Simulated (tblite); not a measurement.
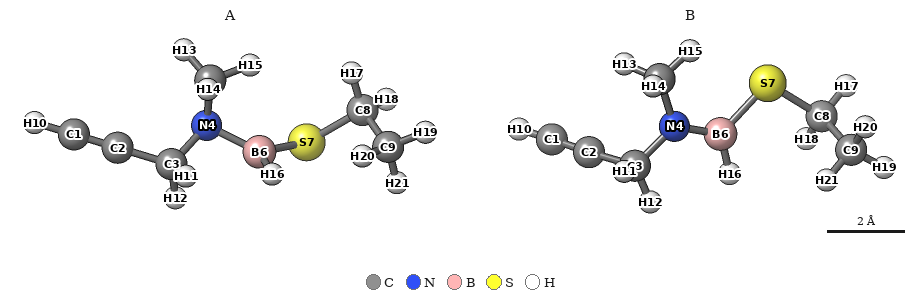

Two geometries of C$_{6}$H$_{12}$BNS, drawn at one scale. One is the start of a relaxation, the other its converged end. A ball-and-stick model, seen face on.

Method: GFN2-xTB geometry optimisation, gas phase in tblite 0.8.0. 

Which one is relaxed?

Structure B is the relaxed one. The largest move after the best rigid fit is that of the S atom, 2.01 Å. Largest moves by element: S 2.01 Å, H 1.59 Å, C 1.03 Å, N 0.86 Å, B 0.47 Å. Among the contacts that change: B–N 1.544 → 1.385 Å, B–S 1.864 → 1.805 Å, C–H 1.131 → 1.093 Å, C–H 1.111 → 1.089 Å. Bond angles that change, for instance: C–N–B 104.1° → 124.8°, C–N–B 102.5° → 122.7°, C–C–H 116.3° → 108.6°. Among other motions, groups turn about C–S by about 145°, B–S by about 55°. The energy falls by 2.101 eV in 177 geometry steps.

Timing: the GFN2-xTB geometry optimisation behind this (21 atoms in its input) needed 2.6 s of wall time on one thread of Arm Neoverse N1, with a peak memory of 0.18 GiB. The host was shared with other jobs, which can slow a run.
